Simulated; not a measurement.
# Run report: TaOsN₃, geometry relaxation (part 1 of 2)

The run: geometry relaxation of TaOsN₃ (R3m, 5 atoms in the cell). Method and program: DFT PBE, scalar-relativistic, plane waves, PAW, no spin polarisation.

The structure was made by a generator, so it may or may not be a known phase. Figures and captions count atoms from 1; the log counts them from 0 in places.

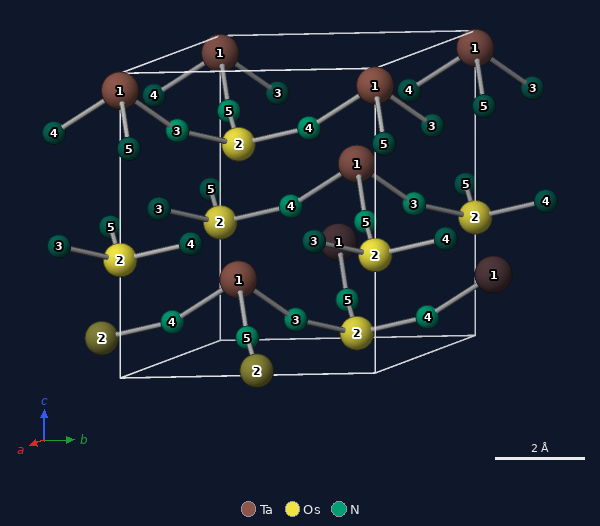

The starting structure (ball-and-stick view of the cell 3 times as large as that of the calculation, set on its symmetry axes, seen slightly off an axis; neighbours outside the cell are drawn fainter; atoms are numbered from 1 in the order of the input). An atom can appear more than once, as a periodic image. Near neighbours in the periodic cell (some may lie outside the picture): Ta has 3 N at 1.95 Å; Os has 3 N at 1.80 Å; N has 1 Os at 1.80 Å and 1 Ta at 1.95 Å.

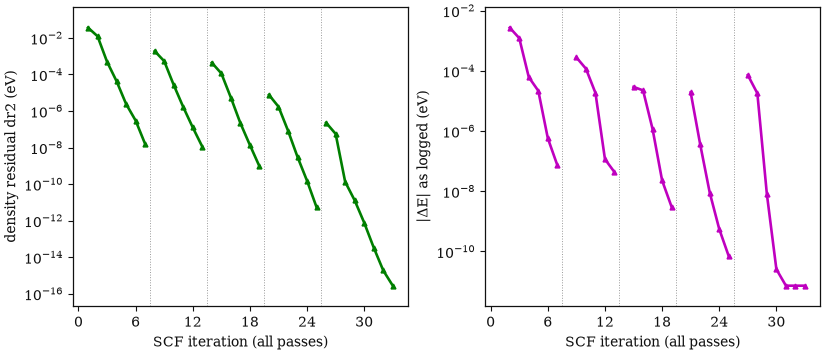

Convergence of the self-consistent field: density residual dr2 and size of the energy change against the SCF iteration. The dotted lines part the SCF passes of the relaxation: geometry steps, rejected trials and re-solves on a re-selected basis. The 5 passes take 6 to 8 iterations each, 33 in all.

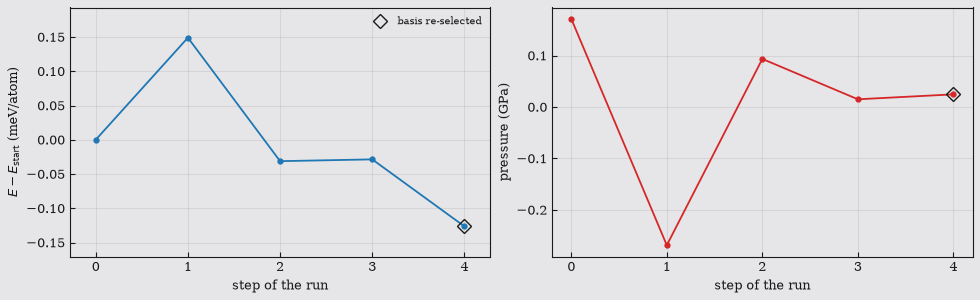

Progress of the relaxation, step by step (the first geometry is step 0 here and step 1 in the log). Os2 moves most relative to the cell: 0.009 Å. By element the largest moves are Os 0.009 Å, Ta 0.006 Å, N 0.002 Å. After 3 geometry steps the energy has fallen by next to nothing (0.0 meV per atom). Largest force component: 0.056 eV/Å at the start, 0.0019 eV/Å at the end. The pressure goes from 0.17 to 0.02 GPa. A last SCF at the same geometry on a re-selected plane-wave basis shifts the energy by −0.1 meV per atom. (Atoms are counted from 1 in the order of the input.)

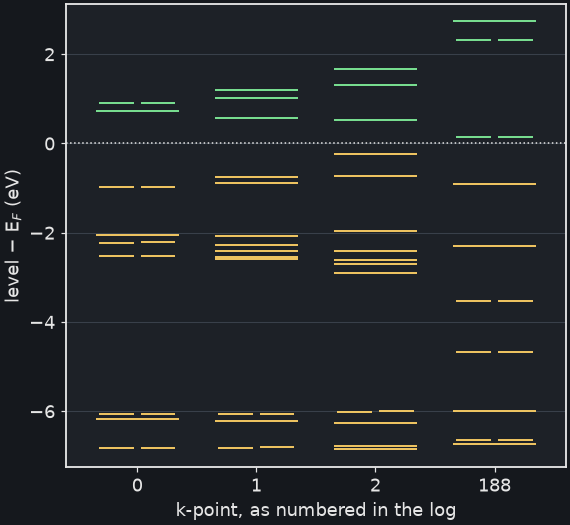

Kohn–Sham levels near the Fermi level (dotted) at the few k-points that the log prints; levels within 0.02 eV of each other stand side by side. The system is metallic on the full mesh.

The input and output of the run follow.

The input:
```yaml
crystal:
  lattice:
    - [2.9072516351, 1.6785025141, 2.3276197303]
    - [-2.9072516351, 1.6785025141, 2.3276197303]
    - [0.0, -3.3570050283, 2.3276197303]
  atoms:
    - { symbol: Ta, position: [0.9430411107, 0.9430411107, 0.9430411107] }
    - { symbol: Os, position: [0.3873429961, 0.3873429961, 0.3873429961] }
    - { symbol: "N", position: [0.6282036636, 0.111808516, 0.6282036636] }
    - { symbol: "N", position: [0.6282036636, 0.6282036636, 0.111808516] }
    - { symbol: "N", position: [0.111808516, 0.6282036636, 0.6282036636] }
basis:
  ecutwfc: 420
kpoints:
  mp_grid: { grid: [12, 12, 12] }
hamiltonian:
  xc: pbe
scf:
  occupations: { method: gaussian, width: 0.1 }
output:
  forces: true
  stress: true
  eigenvalues: true
relax:
  adjacent_minimum: "off"
  f_tol: 0.01
  max_steps: 80
  cell: { stress_tol: 0.05 }
```

Launch command:
```bash
dft run input.yaml --threads 1 --pin off --max-ram 2560MiB --backend cpu --events-out ev --progress --plain --runs-dir out
```

Log:
```
Engine: dft, x86_64-unknown-linux-gnu
Pseudopotentials: kind: paw
Pseudopotential: Ta, paw, valence charge 13, recommended cutoff 420 eV (normal), Ta.paw
Pseudopotential: Os, paw, valence charge 16, recommended cutoff 420 eV (normal), Os.paw
Pseudopotential: N, paw, valence charge 5, recommended cutoff 420 eV (normal), N.paw
Functional definition: PBE
  parameter kappa = 0.804
  parameter beta = 0.06672455060314922
  exchange = pbe_x(kappa = kappa, mu = beta*pi^2/3)
  correlation = pbe_c(beta = beta)
Crystal: 5 atoms, lattice volume = 68.150 Å³
Basis set: ecut = 420 eV, 1345 PW (Γ), exchange–correlation on 60×60×60 points (8 copies of the dense FFT grid, shifted against one another)
Bands: 27, of which v1, the nominal top of the filled ones, is band 22 counted from 1 (21 counted from 0)
Symmetry: 6 space group operations
Space group: R3m (ITA 160), of the structure as read, at distance tolerance 4.1e-5 Å
k-points: 189 of 1728 (time reversal used)
Non-local potential: Ta, projectors of the file, l = 0: 3, l = 1: 2, l = 2: 2, l = 3: 1
Non-local potential: Os, projectors of the file, l = 0: 3, l = 1: 2, l = 2: 2, l = 3: 1
Non-local potential: N, projectors of the file, l = 0: 2, l = 1: 2, l = 2: 1
PAW form: soft (Blöchl's): semilocal exchange-correlation on the pseudo side does not see the compensation charge
PAW one-centre angular grid: Ta, 590 points (default); XC on 64 Gauss nodes
PAW one-centre angular grid: Os, 590 points (default); XC on 64 Gauss nodes
PAW one-centre angular grid: N, 110 points (default); XC on 64 Gauss nodes
Initial density: superposition of atomic densities (neutral atoms: chi_scale 0, normalization atom), corrected by the library's trained network
Initial wavefunctions: pseudopotential atomic-orbital guess
Functional: x = pbe(κ = 0.804, μ = 0.2195149727645171), c = pbe(β = 0.06672455060314922)
SCF iter   1: F=—  HF=-22466.467201 eV  |F-HF|=—  |Δ(HF+E_count)|=         —  Δρ=8.77e-3  dr2=3.65e-2  ethr=1.77e-3  ⟨swp⟩=5.1  Hψ=19988  notcnv=0
preconditioner: auto → Kerker (q_TF=auto, 2.536 Å⁻¹)  [metal: Δε(μ)=0.011 eV  Ē_g=8.354 eV  σ=0.100 eV  W_gap=0.06  n_scr=18 (ndim 8)  ℏωp=23.8 eV  f_vac=0.000  D(μ)=2.25/eV (n_scr^D=18)]
SCF iter   2: F=—  HF=-22466.464486 eV  |F-HF|=—  |Δ(HF+E_count)|=   2.72e-3  Δρ=4.82e-3  dr2=1.24e-2  ethr=8.29e-5  ⟨swp⟩=1.0  Hψ=6631  notcnv=0
SCF iter   3: F=—  HF=-22466.463267 eV  |F-HF|=—  |Δ(HF+E_count)|=   1.22e-3  Δρ=8.07e-4  dr2=4.93e-4  ethr=2.81e-5  ⟨swp⟩=3.0  Hψ=9087  notcnv=0
SCF iter   4: F=—  HF=-22466.463328 eV  |F-HF|=—  |Δ(HF+E_count)|=   6.17e-5  Δρ=2.01e-4  dr2=4.26e-5  ethr=1.12e-6  ⟨swp⟩=2.4  Hψ=7630  notcnv=0
SCF iter   5: F=—  HF=-22466.463350 eV  |F-HF|=—  |Δ(HF+E_count)|=   2.17e-5  Δρ=5.65e-5  dr2=2.41e-6  ethr=9.69e-8  ⟨swp⟩=2.9  Hψ=7761  notcnv=0
SCF iter   6: F=—  HF=-22466.463351 eV  |F-HF|=—  |Δ(HF+E_count)|=   5.77e-7  Δρ=1.77e-5  dr2=2.99e-7  ethr=5.48e-9  ⟨swp⟩=2.2  Hψ=7057  notcnv=0
SCF iter   7: F=-22466.463351 eV  HF=-22466.463351 eV  |F-HF|=3.24e-9  |Δ(HF+E_count)|=   7.29e-8  Δρ=4.42e-6  dr2=1.55e-8  ethr=2.27e-10  ⟨swp⟩=5.7  Hψ=18065  notcnv=0
SCF 1 converged in 7 iterations: F = -22466.463351 eV  dr2 = 1.55e-8
  greatest PAW one-centre occupation: 1.000 electrons in one spin orbital (limit 2), on the Os atom at site 1 (counted from 0), in its partial waves of l = 0
relax step   1: F+E_penalty+E_count = -22466.46335067 eV  Δ(F+E_penalty+E_count) = +0.000e0 eV  max|allowed force component| = 5.621e-2 eV/Å  Δτ_max = 0.0000 Å  P = +0.171 GPa  Ω = 68.150 Å³  (7 SCF iters, dr2 threshold 1.00e-7 eV, accepted)
Crystal: 5 atoms, lattice volume = 68.538 Å³
Basis set: ecut = 420 eV, 1357 PW (Γ), exchange–correlation on 60×60×60 points (8 copies of the dense FFT grid, shifted against one another)
Initial density: handed on by an earlier stage of this run
Initial wavefunctions: those handed on with the density
iter 1 solved again at ethr=4.26e-6 eV; its pass at ethr=3.10e-3 eV (dr2=1.87e-3 eV) is discarded
SCF iter   1: F=—  HF=-22466.462984 eV  |F-HF|=—  |Δ(HF+E_count)|=         —  Δρ=1.76e-3  dr2=1.90e-3  ethr=4.26e-6  ⟨swp⟩=2.8  Hψ=26484  notcnv=0
preconditioner: auto → Kerker (q_TF=auto, 2.534 Å⁻¹)  [metal: Δε(μ)=0.005 eV  Ē_g=8.330 eV  σ=0.100 eV  W_gap=0.03  n_scr=18 (ndim 8)  ℏωp=23.7 eV  f_vac=0.000  D(μ)=2.27/eV (n_scr^D=18)]
SCF iter   2: F=—  HF=-22466.462705 eV  |F-HF|=—  |Δ(HF+E_count)|=   2.79e-4  Δρ=9.42e-4  dr2=5.35e-4  ethr=4.26e-6  ⟨swp⟩=1.1  Hψ=5122  notcnv=0
SCF iter   3: F=—  HF=-22466.462587 eV  |F-HF|=—  |Δ(HF+E_count)|=   1.18e-4  Δρ=1.52e-4  dr2=2.65e-5  ethr=1.22e-6  ⟨swp⟩=2.6  Hψ=7551  notcnv=0
SCF iter   4: F=—  HF=-22466.462606 eV  |F-HF|=—  |Δ(HF+E_count)|=   1.85e-5  Δρ=4.79e-5  dr2=1.64e-6  ethr=6.02e-8  ⟨swp⟩=2.3  Hψ=7051  notcnv=0
iter 5 did not close the SCF: its close was put off for the readings that it lacked (scf_convergence_deferred on its scf_iter line)
SCF iter   5: F=-22466.462606 eV  HF=-22466.462606 eV  |F-HF|=1.22e-8  |Δ(HF+E_count)|=   1.16e-7  Δρ=1.20e-5  dr2=1.25e-7  ethr=3.73e-9  ⟨swp⟩=2.1  Hψ=7066  notcnv=0
SCF iter   6: F=-22466.462606 eV  HF=-22466.462606 eV  |F-HF|=8.91e-10  |Δ(HF+E_count)|=   4.30e-8  Δρ=3.42e-6  dr2=1.11e-8  ethr=2.85e-10  ⟨swp⟩=2.6  Hψ=17355  notcnv=0
SCF 2 converged in 6 iterations: F = -22466.462606 eV  dr2 = 1.11e-8
relax step   2: F+E_penalty+E_count = -22466.46260598 eV  Δ(F+E_penalty+E_count) = +7.447e-4 eV  max|allowed force component| = 4.188e-2 eV/Å  Δτ_max = 0.0122 Å  P = -0.269 GPa  Ω = 68.538 Å³  energy of the carried Pulay correction = -1.005e-3 eV  (6 SCF iters, dr2 threshold 1.97e-7 eV, accepted)
Crystal: 5 atoms, lattice volume = 68.314 Å³
iter 1 solved again at ethr=9.65e-7 eV; its pass at ethr=3.10e-3 eV (dr2=4.25e-4 eV) is discarded
SCF iter   1: F=—  HF=-22466.463560 eV  |F-HF|=—  |Δ(HF+E_count)|=         —  Δρ=6.10e-4  dr2=4.39e-4  ethr=9.65e-7  ⟨swp⟩=2.0  Hψ=26369  notcnv=0
preconditioner: auto → Kerker (q_TF=auto, 2.535 Å⁻¹)  [metal: Δε(μ)=0.002 eV  Ē_g=8.332 eV  σ=0.100 eV  W_gap=0.01  n_scr=18 (ndim 8)  ℏωp=23.8 eV  f_vac=0.000  D(μ)=2.29/eV (n_scr^D=18)]
SCF iter   2: F=—  HF=-22466.463531 eV  |F-HF|=—  |Δ(HF+E_count)|=   2.93e-5  Δρ=3.18e-4  dr2=1.14e-4  ethr=9.65e-7  ⟨swp⟩=1.3  Hψ=5156  notcnv=0
SCF iter   3: F=—  HF=-22466.463509 eV  |F-HF|=—  |Δ(HF+E_count)|=   2.24e-5  Δρ=6.46e-5  dr2=5.40e-6  ethr=2.60e-7  ⟨swp⟩=2.0  Hψ=5477  notcnv=0
iter 4 did not close the SCF: its close was put off for the readings that it lacked (scf_convergence_deferred on its scf_iter line)
SCF iter   4: F=-22466.463507 eV  HF=-22466.463507 eV  |F-HF|=3.49e-8  |Δ(HF+E_count)|=   1.16e-6  Δρ=1.66e-5  dr2=2.15e-7  ethr=1.23e-8  ⟨swp⟩=2.0  Hψ=5702  notcnv=0
iter 5 did not close the SCF: its close was put off for the readings that it lacked (scf_convergence_deferred on its scf_iter line)
SCF iter   5: F=-22466.463507 eV  HF=-22466.463507 eV  |F-HF|=2.27e-9  |Δ(HF+E_count)|=   2.28e-8  Δρ=4.25e-6  dr2=1.36e-8  ethr=4.89e-10  ⟨swp⟩=2.0  Hψ=7429  notcnv=0
SCF iter   6: F=-22466.463507 eV  HF=-22466.463507 eV  |F-HF|=1.16e-10  |Δ(HF+E_count)|=   3.00e-9  Δρ=9.12e-7  dr2=9.33e-10  ethr=3.09e-11  ⟨swp⟩=1.7  Hψ=14017  notcnv=0
SCF 3 converged in 6 iterations: F = -22466.463507 eV  dr2 = 9.33e-10
relax step   3: F+E_penalty+E_count = -22466.46350746 eV  Δ(F+E_penalty+E_count) = -9.015e-4 eV  max|allowed force component| = 1.679e-2 eV/Å  Δτ_max = 0.0026 Å  P = +0.093 GPa  Ω = 68.314 Å³  energy of the carried Pulay correction = -4.235e-4 eV  (6 SCF iters, dr2 threshold 5.00e-7 eV, accepted)
Crystal: 5 atoms, lattice volume = 68.325 Å³
iter 1 solved again at ethr=1.78e-8 eV; its pass at ethr=3.10e-3 eV (dr2=7.85e-6 eV) is discarded
```

Timing: the PBE cell relaxation behind this (5 atoms in its input) needed 51 s of wall time on one thread of AMD EPYC 9R45 (Zen 5), with a peak memory of 0.68 GiB. The host was shared, so the time is rough. The program was a development build.
